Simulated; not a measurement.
**Scatterers in a linear Bi chain**

Which defect blocks the current most, and in which spin?

Program: an electronic-structure code. Level of theory: DFT PBEsol, plane waves, PAW; relaxation of a chain's period, in the first sound run; inputs show where later runs differ. Results are calculated unless marked as measured.

**1. The structure**

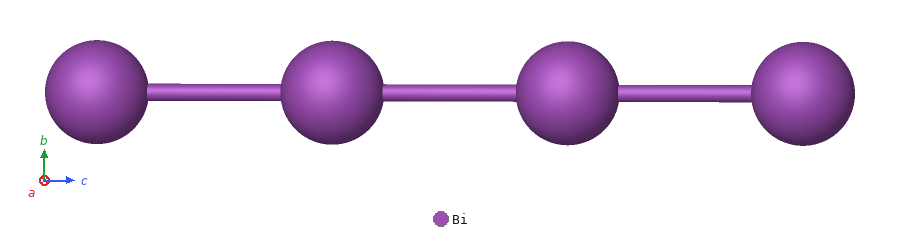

Start, viewed from the side, with the c axis across the page; bismuth purple. 1×1×3 cells are drawn. Some periodic images of atoms are drawn too.

The cell holds 1 atom: 1 Bi. Its edges and angles: a = 7.500 Å, b = 7.500 Å, c = 2.753 Å, α = 90.0°, β = 90.0°, γ = 90.0°. Vacuum lies along a and b. The structure's axis is c.

**2. Relaxation of atoms and period**

Band widths follow the bond lengths, so the chain is relaxed first. The atoms and the third cell vector are free; the box across stays fixed as vacuum. Moments are seeded so that a magnetic state can form if it lies lower. A Fermi-Dirac smearing is set since the result may be a metal. The pressure printed is a third of the stress's trace over the whole box, vacuum included; only the stress along the axis is relaxed.

Contents of input.yaml:

```yaml
crystal:
  lattice:
    - [7.5, 0.0, 0.0]
    - [0.0, 7.5, 0.0]
    - [0.0, 0.0, 2.7528]
  atoms:
    - { symbol: Bi, position: [0.5, 0.5, 0.0], spin: 0.5 }
magnetization:
  spin_polarized: true
kpoints:
  mp_grid: { grid: [1, 1, 30] }
scf:
  occupations: { method: fermi_dirac, width: 0.05 }
hamiltonian:
  xc: pbesol
relax:
  cell: { fix: [a, b, alpha, beta, gamma] }
  max_steps: 60
```

Started as:

```
$ dft run input.yaml --threads 4 --pin off --max-ram 8192MiB --backend cpu --events-out ev --progress --plain --runs-dir out
```

Numbers of over 12 decimals in the logs are rounded to 6 here.

Output:

```text
Engine: dft, aarch64-unknown-linux-gnu
Pseudopotentials: kind: paw
Pseudopotential: Bi, paw, valence charge 15, recommended cutoff 420 eV (normal), Bi.paw
Functional definition: PBEsol
  exchange = pbesol_x
  correlation = pbesol_c
Crystal: 1 atoms, lattice volume = 154.845 Å³
Basis set: ecut = 420 eV, 3089 PW (Γ), exchange–correlation on 108×108×40 points (8 copies of the dense FFT grid, shifted against one another)
Bands: 12, of which v1, the nominal top of the filled ones, is band 8 counted from 1 (7 counted from 0)
Symmetry: 16 space group operations
Space group: P4/mmm (ITA 123), of the structure as read, at distance tolerance 5.4e-5 Å
Magnetic group: BNS 123.339 (UNI 999), of the structure as read, at distance tolerance 5.4e-5 Å
k-points: 16 of 30
Non-local potential: Bi, projectors of the file, l = 0: 2, l = 1: 2, l = 2: 2, l = 3: 2
PAW form: soft (Blöchl's): semilocal exchange-correlation on the pseudo side does not see the compensation charge
PAW frozen core: Bi, regenerated for the run's functional, and the local potential with it (the file was generated under x = pbe(κ = 0.804, μ = 0.219515), c = pbe(β = 0.066725))
PAW one-centre angular grid: Bi, 590 points (default); XC on 64 Gauss nodes
Initial density: superposition of atomic densities (neutral atoms: chi_scale 0, normalization atom)
Starting moments: Σ|m| = 0.5 μB on 1 of 1 site
Initial wavefunctions: pseudopotential atomic-orbital guess
Functional: x = pbesol(κ = 0.804, μ = 0.123457), c = pbesol(β = 0.046)
iter 1 solved again at ethr=6.26e-4 eV; its pass at ethr=3.10e-3 eV (dr2=9.39e-2 eV) is discarded
SCF iter   1: F=—  HF=-12240.643035 eV  |F-HF|=—  |Δ(HF+E_count)|=         —  Δρ=9.39e-3 (↑9.39e-3 ↓8.11e-3)  dr2=9.64e-2  dr2_m=9.77e-2  M=0.019 μB ∫|m|=0.021 μB  β_m=0.30  ethr=6.26e-4  ⟨swp⟩=1.2  Hψ=3259  notcnv=0
preconditioner: auto → none  [insulator: Δε(μ)=0.253 eV  Ē_g=7.279 eV  σ=0.050 eV  W_gap=0.85  n_scr=12 (ndim 8)  ℏωp=5.6 eV  f_vac=0.612  D(μ)=0.40/eV (n_scr^D=0)  ε∞_Penn≈1.6]
SCF iter   2: F=—  HF=-12240.629761 eV  |F-HF|=—  |Δ(HF+E_count)|=   1.33e-2  Δρ=6.50e-3 (↑6.50e-3 ↓5.67e-3)  dr2=3.42e-2  dr2_m=4.86e-2  M=0.012 μB ∫|m|=0.014 μB  β_m=0.30  ethr=6.26e-4  ⟨swp⟩=2.0  Hψ=480  notcnv=0
SCF iter   3: F=—  HF=-12240.623241 eV  |F-HF|=—  |Δ(HF+E_count)|=   6.52e-3  Δρ=4.16e-3 (↑4.16e-3 ↓4.11e-3)  dr2=5.16e-4  dr2_m=2.41e-2  M=0.008 μB ∫|m|=0.010 μB  β_m=0.30  ethr=2.28e-4  ⟨swp⟩=2.9  Hψ=651  notcnv=0
SCF iter   4: F=—  HF=-12240.626789 eV  |F-HF|=—  |Δ(HF+E_count)|=   3.55e-3  Δρ=2.92e-3 (↑2.90e-3 ↓2.92e-3)  dr2=1.01e-4  dr2_m=1.20e-2  M=0.006 μB ∫|m|=0.007 μB  β_m=0.30  ethr=3.44e-6  ⟨swp⟩=2.3  Hψ=628  notcnv=0
SCF iter   5: F=—  HF=-12240.628562 eV  |F-HF|=—  |Δ(HF+E_count)|=   1.77e-3  Δρ=2.06e-3 (↑2.03e-3 ↓2.06e-3)  dr2=4.37e-6  dr2_m=5.94e-3  M=0.004 μB ∫|m|=0.005 μB  β_m=0.30  ethr=6.75e-7  ⟨swp⟩=2.0  Hψ=565  notcnv=0
SCF iter   6: F=—  HF=-12240.629434 eV  |F-HF|=—  |Δ(HF+E_count)|=   8.72e-4  Δρ=1.44e-3 (↑1.44e-3 ↓1.44e-3)  dr2=3.38e-7  dr2_m=2.94e-3  M=0.003 μB ∫|m|=0.004 μB  β_m=0.30  ethr=2.91e-8  ⟨swp⟩=2.8  Hψ=677  notcnv=0
SCF iter   7: F=—  HF=-12240.629872 eV  |F-HF|=—  |Δ(HF+E_count)|=   4.38e-4  Δρ=1.02e-3 (↑1.02e-3 ↓1.01e-3)  dr2=4.07e-8  dr2_m=1.46e-3  M=0.002 μB ∫|m|=0.003 μB  β_m=0.30  ethr=2.25e-9  ⟨swp⟩=2.9  Hψ=683  notcnv=0
Mixer restart at iter 7: flushing history
spin-set hold released at iteration 7 (site moments contracting): the magnetisation degrees of freedom join the quasi-Newton model from the next iteration; the mixer history was flushed
SCF iter   8: F=—  HF=-12240.630092 eV  |F-HF|=—  |Δ(HF+E_count)|=   2.20e-4  Δρ=7.15e-4 (↑7.15e-4 ↓7.14e-4)  dr2=1.65e-8  dr2_m=7.24e-4  M=0.002 μB ∫|m|=0.002 μB  β_m=0.65  ethr=2.71e-10  ⟨swp⟩=3.6  Hψ=748  notcnv=0
SCF iter   9: F=—  HF=-12240.630315 eV  |F-HF|=—  |Δ(HF+E_count)|=   2.23e-4  Δρ=7.93e-6 (↑7.84e-6 ↓7.93e-6)  dr2=8.64e-10  dr2_m=8.82e-8  M=0.000 μB ∫|m|=0.000 μB  β_m=0.82  ethr=1.10e-10  ⟨swp⟩=4.7  Hψ=996  notcnv=0
SCF iter  10: F=—  HF=-12240.630317 eV  |F-HF|=—  |Δ(HF+E_count)|=   2.22e-6  Δρ=2.44e-6 (↑2.44e-6 ↓2.28e-6)  dr2=2.52e-10  dr2_m=7.87e-9  M=0.000 μB ∫|m|=0.000 μB  β_m=0.91  ethr=5.76e-12  ⟨swp⟩=4.6  Hψ=1114  notcnv=0
SCF iter  11: F=—  HF=-12240.630317 eV  |F-HF|=—  |Δ(HF+E_count)|=   1.55e-8  Δρ=3.14e-7 (↑2.60e-7 ↓3.14e-7)  dr2=5.70e-10  dr2_m=1.62e-11  M=0.000 μB ∫|m|=0.000 μB  β_m=0.77  ethr=1.68e-12  ⟨swp⟩=4.1  Hψ=1046  notcnv=0
SCF iter  12: F=-12240.630317 eV  HF=-12240.630317 eV  |F-HF|=1.09e-11  |Δ(HF+E_count)|=  2.71e-10  Δρ=6.17e-8 (↑6.17e-8 ↓5.90e-8)  dr2=3.61e-12  dr2_m=4.54e-12  M=0.000 μB ∫|m|=0.000 μB  ethr=1.68e-12  ⟨swp⟩=2.9  Hψ=821  notcnv=0
WARN: the starting moments were not kept: the SCF closed with an absolute magnetisation of 1.5e-6 μB, where they sum to 0.5 μB in size (1 site). That is at most 0.1 of that sum. Measured as dr2_m measures the in/out step, that magnetisation stands 2.5e-13 eV from none, at or under the dr2_threshold of 1.0e-7 eV: it is no larger than a step whose dr2_m would equal this threshold. The system may hold no moment; this SC [...]
SCF 1 converged in 12 iterations: F = -12240.630317 eV  dr2 = 3.61e-12
  greatest PAW one-centre occupation: 0.988 electrons in one spin orbital (limit 2), on the Bi atom at site 0 (counted from 0), in its partial waves of l = 2
relax step   1: F+E_penalty+E_count = -12240.63031746 eV  Δ(F+E_penalty+E_count) = +0.000e0 eV  max|allowed force component| = 0.000e0 eV/Å  Δτ_max = 0.0000 Å  P = +0.828 GPa  Ω = 154.845 Å³  fix = [a, b, alpha, beta, gamma]  reactions: a +0.255, b +0.255 GPa  (12 SCF iters, dr2 threshold 1.00e-7 eV, accepted)
Crystal: 1 atoms, lattice volume = 160.128 Å³
Basis set: ecut = 420 eV, 3145 PW (Γ), exchange–correlation on 108×108×40 points (8 copies of the dense FFT grid, shifted against one another)
Initial density: handed on by an earlier stage of this run
Starting moments: Σ|m| = 0.5 μB on 1 of 1 site; this step starts from the density that it was given
Initial wavefunctions: those handed on with the density
iter 1 solved again at ethr=2.20e-5 eV; its pass at ethr=3.10e-3 eV (dr2=3.30e-3 eV) is discarded
SCF iter   1: F=—  HF=-12240.650575 eV  |F-HF|=—  |Δ(HF+E_count)|=         —  Δρ=6.57e-4 (↑4.90e-4 ↓6.57e-4)  dr2=3.76e-3  dr2_m=8.71e-5  M=-0.001 μB ∫|m|=0.002 μB  β_m=0.30  ethr=2.20e-5  ⟨swp⟩=2.5  Hψ=3409  notcnv=0
preconditioner: auto → none  [insulator: Δε(μ)=0.340 eV  Ē_g=7.171 eV  σ=0.050 eV  W_gap=0.93  n_scr=12 (ndim 8)  ℏωp=5.6 eV  f_vac=0.632  D(μ)=0.36/eV (n_scr^D=0)  ε∞_Penn≈1.6]
[...]
SCF iter   2: F=—  HF=-12240.652076 eV  |F-HF|=—  |Δ(HF+E_count)|=   3.91e-5  Δρ=8.04e-5 (↑6.46e-5 ↓8.04e-5)  dr2=4.30e-5  dr2_m=2.47e-6  M=0.000 μB ∫|m|=0.000 μB  β_m=0.50  ethr=8.97e-7  ⟨swp⟩=1.2  Hψ=398  notcnv=0
SCF iter   3: F=—  HF=-12240.652068 eV  |F-HF|=—  |Δ(HF+E_count)|=   7.94e-6  Δρ=1.41e-5 (↑1.41e-5 ↓9.59e-6)  dr2=1.45e-7  dr2_m=1.59e-7  M=0.000 μB ∫|m|=0.000 μB  β_m=0.57  ethr=2.87e-7  ⟨swp⟩=2.0  Hψ=473  notcnv=0
iter 4 did not close the SCF: its close was put off for a magnetic moment that had not settled (scf_convergence_deferred on its scf_iter line)
SCF iter   4: F=-12240.652068 eV  HF=-12240.652068 eV  |F-HF|=1.64e-8  |Δ(HF+E_count)|=   2.50e-7  Δρ=5.10e-6 (↑5.10e-6 ↓2.56e-6)  dr2=1.98e-8  dr2_m=1.74e-8  M=0.000 μB ∫|m|=0.000 μB  β_m=0.68  ethr=6.67e-10  ⟨swp⟩=4.7  Hψ=1336  notcnv=0
iter 5 did not close the SCF: its close was put off for a magnetic moment that had not settled (scf_convergence_deferred on its scf_iter line)
SCF iter   5: F=-12240.652068 eV  HF=-12240.652068 eV  |F-HF|=4.00e-11  |Δ(HF+E_count)|=   2.09e-8  Δρ=3.89e-7 (↑3.09e-7 ↓3.89e-7)  dr2=1.70e-10  dr2_m=1.47e-10  M=0.000 μB ∫|m|=0.000 μB  β_m=0.77  ethr=1.32e-10  ⟨swp⟩=2.1  Hψ=1301  notcnv=0
SCF iter   6: F=-12240.652068 eV  HF=-12240.652068 eV  |F-HF|=1.09e-11  |Δ(HF+E_count)|=  5.64e-11  Δρ=1.02e-7 (↑1.02e-7 ↓6.54e-8)  dr2=5.69e-12  dr2_m=9.70e-12  M=-0.000 μB ∫|m|=0.000 μB  ethr=1.13e-12  ⟨swp⟩=1.0  Hψ=1127  notcnv=0
the starting moments were not kept: the SCF closed with an absolute magnetisation of 1.2e-6 μB, where they sum to 0.5 μB in size (1 site). That is at most 0.1 of that sum. Measured as dr2_m measures the in/out step, that magnetisation stands 1.9e-13 eV from none, at or under the dr2_threshold of 1.0e-7 eV: it is no larger than a step whose dr2_m would equal this threshold.
SCF 3 converged in 6 iterations: F = -12240.652068 eV  dr2 = 5.69e-12
relax step   3: F+E_penalty+E_count = -12240.65206786 eV  Δ(F+E_penalty+E_count) = -3.075e-3 eV  max|allowed force component| = 0.000e0 eV/Å  Δτ_max = 0.0000 Å  P = +0.133 GPa  Ω = 158.852 Å³  energy of the carried Pulay correction = -1.977e-4 eV  fix = [a, b, alpha, beta, gamma]  reactions: a +0.256, b +0.256 GPa  (6 SCF iters, dr2 threshold 1.00e-7 eV, accepted)
[...]
relax step   4: F+E_penalty+E_count = -12240.65216972 eV  Δ(F+E_penalty+E_count) = -1.019e-4 eV  max|allowed force component| = 0.000e0 eV/Å  Δτ_max = 0.0000 Å  P = +0.170 GPa  Ω = 158.605 Å³  energy of the carried Pulay correction = -1.857e-4 eV  fix = [a, b, alpha, beta, gamma]  reactions: a +0.256, b +0.256 GPa  (5 SCF iters, dr2 threshold 3.19e-8 eV, accepted)
Initial wavefunctions: pseudopotential atomic-orbital guess (no wavefunctions were taken with the density)
iter 1 solved again at ethr=1.57e-7 eV; its pass at ethr=3.10e-3 eV (dr2=2.35e-5 eV) is discarded
SCF iter   1: F=—  HF=-12240.651083 eV  |F-HF|=—  |Δ(HF+E_count)|=         —  Δρ=4.85e-5 (↑4.85e-5 ↓4.85e-5)  dr2=4.14e-7  dr2_m=6.21e-12  M=-0.000 μB ∫|m|=0.000 μB  β_m=0.30  ethr=1.57e-7  ⟨swp⟩=3.8  Hψ=3894  notcnv=0
preconditioner: auto → none  [insulator: Δε(μ)=0.356 eV  Ē_g=7.251 eV  σ=0.050 eV  W_gap=0.94  n_scr=12 (ndim 8)  ℏωp=5.6 eV  f_vac=0.630  D(μ)=0.30/eV (n_scr^D=0)  ε∞_Penn≈1.6]
SCF iter   2: F=—  HF=-12240.651652 eV  |F-HF|=—  |Δ(HF+E_count)|=   5.69e-4  Δρ=3.39e-5 (↑3.39e-5 ↓3.39e-5)  dr2=1.90e-7  dr2_m=3.28e-12  M=-0.000 μB ∫|m|=0.000 μB  β_m=0.60  ethr=2.76e-9  ⟨swp⟩=2.7  Hψ=536  notcnv=0
SCF iter   3: F=—  HF=-12240.652305 eV  |F-HF|=—  |Δ(HF+E_count)|=   6.54e-4  Δρ=2.67e-6 (↑2.67e-6 ↓2.67e-6)  dr2=3.99e-9  dr2_m=1.17e-13  M=-0.000 μB ∫|m|=0.000 μB  β_m=0.59  ethr=1.27e-9  ⟨swp⟩=2.6  Hψ=544  notcnv=0
SCF iter   4: F=—  HF=-12240.652308 eV  |F-HF|=—  |Δ(HF+E_count)|=   2.86e-6  Δρ=3.93e-7 (↑3.93e-7 ↓3.93e-7)  dr2=2.70e-10  dr2_m=1.14e-14  M=-0.000 μB ∫|m|=0.000 μB  β_m=0.67  ethr=2.66e-11  ⟨swp⟩=3.0  Hψ=556  notcnv=0
SCF iter   5: F=—  HF=-12240.652326 eV  |F-HF|=—  |Δ(HF+E_count)|=   1.76e-5  Δρ=1.14e-7 (↑1.14e-7 ↓1.14e-7)  dr2=1.87e-10  dr2_m=1.51e-15  M=-0.000 μB ∫|m|=0.000 μB  β_m=0.70  ethr=1.80e-12  ⟨swp⟩=3.7  Hψ=756  notcnv=0
SCF iter   6: F=-12240.652326 eV  HF=-12240.652326 eV  |F-HF|=4.00e-11  |Δ(HF+E_count)|=   2.78e-9  Δρ=2.34e-8 (↑2.31e-8 ↓2.34e-8)  dr2=5.35e-12  dr2_m=2.54e-16  M=-0.000 μB ∫|m|=0.000 μB  ethr=1.00e-12  ⟨swp⟩=4.7  Hψ=1748  notcnv=0
the starting moments were not kept: the SCF closed with an absolute magnetisation of 4.8e-9 μB, where they sum to 0.5 μB in size (1 site). That is at most 0.1 of that sum. Measured as dr2_m measures the in/out step, that magnetisation stands 3.0e-18 eV from none, at or under the dr2_threshold of 1.0e-11 eV: it is no larger than a step whose dr2_m would equal this threshold.
SCF 5 converged in 6 iterations: F = -12240.652326 eV  dr2 = 5.35e-12
relax step   5: F+E_penalty+E_count = -12240.65232586 eV  Δ(F+E_penalty+E_count) = -1.561e-4 eV  max|allowed force component| = 0.000e0 eV/Å  Δτ_max = 0.0000 Å  P = +0.168 GPa  Ω = 158.605 Å³  fix = [a, b, alpha, beta, gamma]  reactions: a +0.256, b +0.256 GPa  stress off target by 6.30e-3 GPa on what of the cell is left free  SCF on the basis re-selected at this cell (its energy is not comparable with the rows above)  (6 SCF iters)
basis re-selected at this cell: Δ(F+E_penalty+E_count) = -1.561e-4 eV, ΔP = -0.001 GPa vs the last step (what re-selecting the basis moved, of the pressure what is left beyond the Pulay correction that the steps carried, after the strain that the cell walked since its last selection, with what the two solves' SCF thresholds leave and, on support functions, any second-order correction that the steps lacked; it is no measure of the basis error at this ecutwfc). This SCF's stress stands 6.30e-3 GPa from its target on what of the cell is left free (relax.cell.stress_tol is 5.00e-2 GPa) and its largest allowed force component is 0.00e0 eV/Å (relax.f_tol is 1.00e-2 eV/Å): [rest of the remark cut]
SCF converged after 6 iterations
Magnetization: -0.0000 μB (7.5000 up, 7.5000 down)
Absolute magnetization: 0.0000 μB (∫|ρ↑−ρ↓|, with the PAW one-centre terms)
Spin contamination: 0.0000 ħ² per cell (⟨S²⟩ above its minimum at these occupations)
Per-site moments (μB) at R_I (Å): [(4.002625496273883e-10, 1.163106)]
Free energy (F): -12240.652326 eV
Harris-Foulkes:  -12240.652326 eV  (|F-HF|=4.00e-11)
Internal energy: -12240.648729 eV  (E = F + TS)
E sigma→0 (E₀):  -12240.650527 eV
Entropy (-TS):   -0.003597 eV (-3.597 meV/atom)
Fermi energy:    -1.426812 eV
--- Per-component energies (eV) ---
  E_band       = -272.155778
  E_kinetic    = 302.357981
  E_local      = -3155.664259  (includes V_loc(G=0)·N_el)
  E_nonlocal   = 561.235175
  E_hartree    = 1224.640467
  E_xc         = -148.682504
  E_vxc        = -142.023660  (∫ρ·V_xc dr)
  E_paw        = -10509.649848  (= ΣΔE_a)
  E_vpaw       = -287.341572  (= ΣTr[D̂ρ^β])
  E_aug_tail   = -0.000466  (compensation charges beyond the density's cutoff)
  E_ewald      = -514.975028
  E_core_change = 0.089752  (= ΣΔE_core)
  E_smearing   = -0.003597  (= −TS)
  E_closure    = 0.000000  (closes the sum)
  Σ components = -12240.652326   (vs F -12240.652326, Δ=0.00e0)
--- Forces (eV/Å), atoms counted from 1 ---
  atom   1  Bi     0.00000000    -0.00000000    -0.00000000
  max |Σ_I F_I| component: 1.01e-28 eV/Å
--- Stress (GPa, compression-positive) ---
        0.255668       0.000000       0.000000
        0.000000       0.255668       0.000000
        0.000000       0.000000      -0.006299
  P = ⅓ Tr σ = 0.1683 GPa (1.683 kbar)
--- Relaxed structure (4 steps of the walk, 4 accepted, 1 SCFs on fresh bases) ---
  F+E_penalty+E_count = -12240.65232586 eV   max|allowed force component| = 0.000e0 eV/Å   (the final SCF, on the basis selected at the relaxed cell)
  cell:  # Å, volume = 158.6054 Å³
    - [7.5, 0.0, 0.0]
    - [0.0, 7.5, 0.0]
    - [0.0, 0.0, 2.819652]
  atoms:
    - { symbol: Bi, position: [0.5, 0.5, 0.0] }
```

Run time: 7 s. Hardware: 4 threads of Arm Neoverse V1, shared host; peak memory 0.41 GiB; 23 s of CPU time.

Relaxation path:

| step | energy less that of the first step (eV) | largest force component (eV/Å) | pressure (GPa) | volume (Å³) |
| --- | --- | --- | --- | --- |
| 1 | 0.0000 | 0.0000 | 0.83 | 154.84 |
| 2 | -0.0187 | 0.0000 | -0.04 | 160.13 |
| 3 | -0.0218 | 0.0000 | 0.13 | 158.85 |
| 4 | -0.0219 | 0.0000 | 0.17 | 158.61 |
| 5* | -0.0220 | 0.0000 | 0.17 | 158.61 |

Relaxation steps marked * repeat the geometry before them on a plane-wave basis chosen anew for their cell, so energy and pressure can jump there.

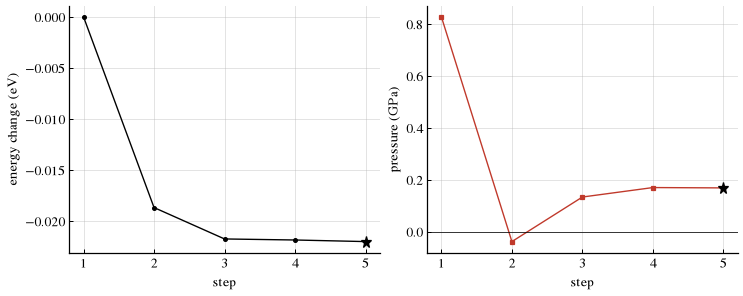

Energy and pressure along the relaxation. Stars mark steps on a basis chosen anew.

| cell as run | before | after | change |
| --- | --- | --- | --- |
| c (Å) | 2.753 | 2.820 | +2.4 % |

The relaxed structure:

```xyz
1
Lattice="7.5000 0.0000 0.0000 0.0000 7.5000 0.0000 0.0000 0.0000 2.8197" Properties=species:S:1:pos:R:3
Bi    3.7500    3.7500    0.0000
```

This step gave:

| Item | Value |
| --- | --- |
| energy at zero smearing | -12240.6505 eV |
| cell length along the wire | 2.820 Å |

The cell's length comes to 2.820 Å with no moment.

(Part 1 of 5 ends here.)

[Logs are printed without paths, hosts, clocks, repeated set-up lines and the standing remarks that a program may print on its own settings, such as how far it seeks lower states.]

[Hosts, paths, dates, database ids (printed as entryN), source tags and the programs' standing remarks are cut or masked in the printed files.]
